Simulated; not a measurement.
Consider Al$_{5}$Fe$_{3}$Co$_{2}$.

Input file:

```
crystal:
  lattice:
    - [2.8622344432, 0.0, 0.0]
    - [0.0, 2.8622344432, 0.0]
    - [0.0, 0.0, 14.3444168851]
  atoms:
    - { symbol: Al, position: [0.0, 0.0, 0.899120333] }
    - { symbol: Al, position: [0.0, 0.0, 0.100879667] }
    - { symbol: Al, position: [0.0, 0.0, 0.2998841873] }
    - { symbol: Al, position: [0.0, 0.0, 0.5] }
    - { symbol: Al, position: [0.0, 0.0, 0.7001158127] }
    - { symbol: Fe, position: [0.5, 0.5, 0.0], spin: 0.85 }
    - { symbol: Fe, position: [0.5, 0.5, 0.2004625361], spin: 0.63 }
    - { symbol: Fe, position: [0.5, 0.5, 0.7995374639], spin: 0.63 }
    - { symbol: Co, position: [0.5, 0.5, 0.4011737194] }
    - { symbol: Co, position: [0.5, 0.5, 0.5988262806] }
basis:
  ecutwfc: 420
kpoints:
  mp_grid: { grid: [14, 14, 4] }
  band_path:
    path:
      - [[0.0, 0.0, 0.0], [0.0, 0.5, 0.0], [0.5, 0.5, 0.0], [0.0, 0.0, 0.0], [0.0, 0.0, 0.5], [0.0, 0.5, 0.5], [0.5, 0.5, 0.5], [0.0, 0.0, 0.5]]
      - [[0.0, 0.5, 0.0], [0.0, 0.5, 0.5]]
      - [[0.5, 0.5, 0.0], [0.5, 0.5, 0.5]]
    npoints: 14
hamiltonian:
  xc: pbe
scf:
  occupations: { method: gaussian, width: 0.1 }
  n_extra_bands: 25
output:
  forces: true
  stress: true
  eigenvalues: true
  populations: true
  dos: { projected: true, de: 0.02, nscf_kmesh: { grid: [17, 17, 5] } }
  bader: true
  write_density: true
  write_potential: true
  elf: true
  volumetric_format: npy
magnetization:
  spin_polarized: true
checkpoint:
  read: start.run
  write: ck
  compress: false
  write_wavefunctions: false
  write_every: 100000
```

Launched as:

```sh
dft run input.yaml --threads 4 --pin off --max-ram 8192MiB --backend cpu --events-out ev --progress --plain --runs-dir out
```

Below, planes, directions and counts refer to the conventional cell (a = 2.86 Å, b = 2.86 Å, c = 14.34 Å, α = 90.00°, β = 90.00°, γ = 90.00°).

Space group P4/mmm; a structure generated by program, which may or may not match a known phase; spin-polarised.

All numbers below come from DFT PBE, scalar-relativistic, plane waves, PAW.

What will maps of the valence pseudo-density, electron localisation function and spin density show?

Al–Co (2.47 Å): ρ is about 0.32 e/Å³ halfway; the ELF is about 0.40 at the midpoint.
Al–Fe (2.48 Å): ρ is about 0.32 e/Å³ halfway; the ELF is about 0.40 at the midpoint.
The largest spin moments sit on Fe: +0.8 μB and +0.6 μB (×2) in one cell of 10 atoms, with smaller moments on other sites: Co (up to −0.05 μB): parallel main moments (a ferromagnetic arrangement) in this solution. The cell of the calculation (10 atoms) carries 1.7 μB of net spin moment.
Bader's partition of the density gives Al +1.73 to +1.82, Fe −1.78 to −1.67 and Co −1.77 e.

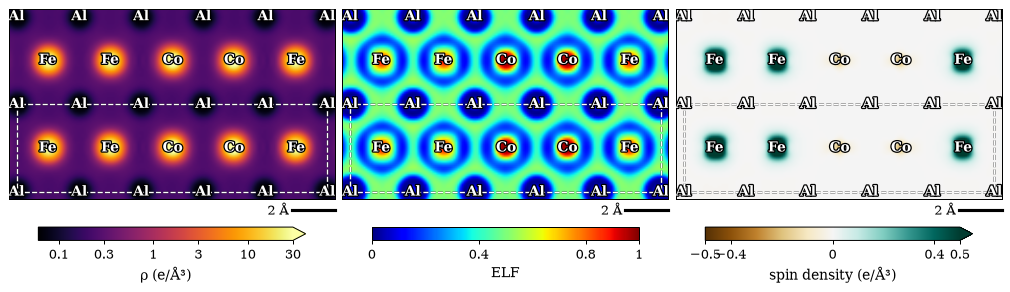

Computed valence pseudo-density, electron localisation function and spin density on the (11̄0) plane of the conventional cell, in this order. 

The density is the valence pseudo-density of a PAW calculation; it isn't the true density close to the nuclei.

Time and hardware: the run behind this (10 atoms in its input, 3 SCF iterations) took 3.2 min of wall time on 4 threads of Intel Xeon at 2.5 GHz (Skylake/Cascade Lake), with a peak memory of 1.5 GiB. The host was shared, so the time is rough. The program was a development build.
